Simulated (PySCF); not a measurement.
# Au(CO)(CF3) (C₂AuF₃O): electronic structure

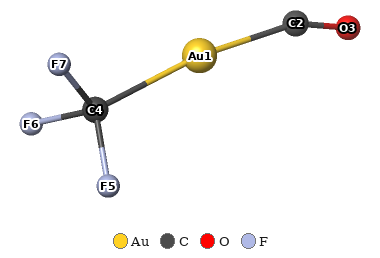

The molecule, with its atoms numbered as below. No frequency check shows the geometry to be a minimum.

Coordinates in Å:

```
Au1      0.3865    0.1186    0.0000
C2       2.2699   -0.0065    0.0003
O3       3.2855   -0.4941   -0.0005
C4      -1.6657   -0.1133   -0.0005
F5      -2.1692   -0.8235    1.0579
F6      -2.1772   -0.7604   -1.0941
F7      -2.3691    1.0624    0.0367
```

### 1. Bonding charge

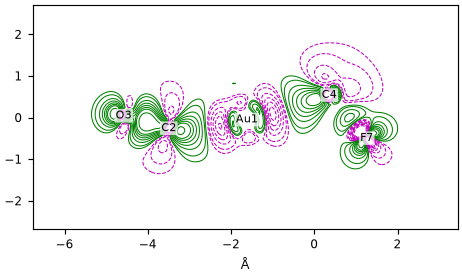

Deformation density (molecule less spherical, spin-averaged free atoms) in the plane of Au1, C2, O3, C4 and F7; contours at ±0.05 to ±0.8 e/Å³; solid green lines: gain, dashed magenta lines: loss.

Computed with PySCF, ωB97X/def2-TZVP, geometry: GFN2-xTB. Core potentials replace the inner electrons of Au; spin–orbit coupling isn't included. This is a single-reference result, which may miss multireference character in this system.

Q: Describe the bonding that the map shows.

A: C2–O3: +0.98 e/Å³ at the bond critical point (bond length 1.13 Å, Mayer order 2.4). Au1–C4: +0.20 e/Å³ at the bond critical point (bond length 2.06 Å, Mayer order 0.8). Au1–C2: +0.11 e/Å³ at the bond critical point (bond length 1.89 Å, Mayer order 1.0); up to 0.6 Å beside the axis the gain reaches +0.39 e/Å³. C4–F7: +0.10 e/Å³ at the bond critical point (bond length 1.37 Å, Mayer order 1.1); up to 0.6 Å beside the axis the gain reaches +0.34 e/Å³. In all, 1.7 electrons gather in the regions of gain relative to the promolecule. A small or negative value marks a very polar bond, one between electron-rich atoms, whose free-atom densities already overlap strongly, a long bond to a heavier atom, or a closed-shell contact such as a hydrogen bond.

### 2. Bond critical points

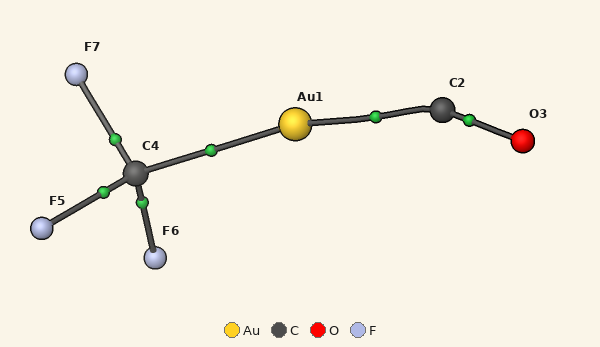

Molecular graph of the electron density (QTAIM): bond paths, bond critical points (green), ring points (magenta, if any); weak paths are dashed.

Q: How many critical points of each kind are there, and does the count close?

A: 7 nuclei, 6 bond, 0 ring and 0 cage critical points: 7 − 6 + 0 − 0 = 1, as the Poincaré–Hopf relation requires.

Q: What does the calculation give at each kind of bond critical point?

A:
| bond | length (Å) | ρ (a.u.) | ∇²ρ (a.u.) | ε | H (a.u.) |
| --- | --- | --- | --- | --- | --- |
| C2–O3 | 1.127 | 0.508 | +0.83 | 0.00 | −0.955 |
| C4–F6 (2 alike) | 1.370 | 0.265 | −0.49 | 0.17 | −0.404 |
| C4–F7 | 1.371 | 0.264 | −0.49 | 0.17 | −0.403 |
| Au1–C2 | 1.888 | 0.174 | +0.39 | 0.02 | −0.109 |
| Au1–C4 | 2.065 | 0.144 | +0.17 | 0.00 | −0.072 |

Q: What kind of interaction is C2–O3?

A: Polar or intermediate (positive Laplacian, negative energy density H): ρ = 0.508, ∇²ρ = +0.83, H = −0.955 a.u.

### 3. Local ionisation energy

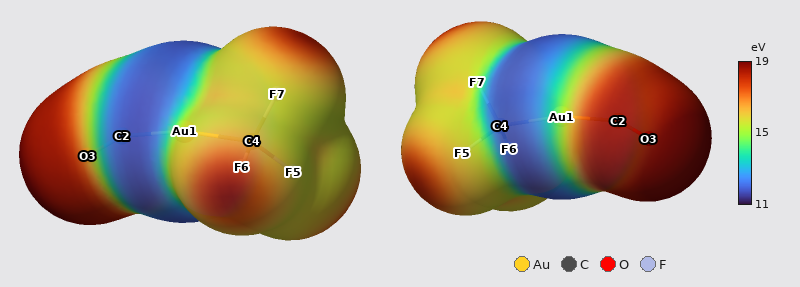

Average local ionisation energy on the surface of electron density 0.001 a.u. (back view left, front view right).

Q: Locate the minima of the map.

A: The lowest value is 11.8 eV, 2.2 Å from Au1, and at like points elsewhere. Further minima include 11.9 eV, 2.2 Å from Au1; 15.4 eV, 1.7 Å from F7, and at like points elsewhere. For comparison, the highest occupied orbital lies at −10.6 eV.

Q: What volume does the surface enclose, and what is the dipole moment?

A: About 117 Å³; the dipole moment is 5.5 D.

The PySCF run shown took 45 s on 1 thread of Arm Neoverse V2, with other jobs on the host.
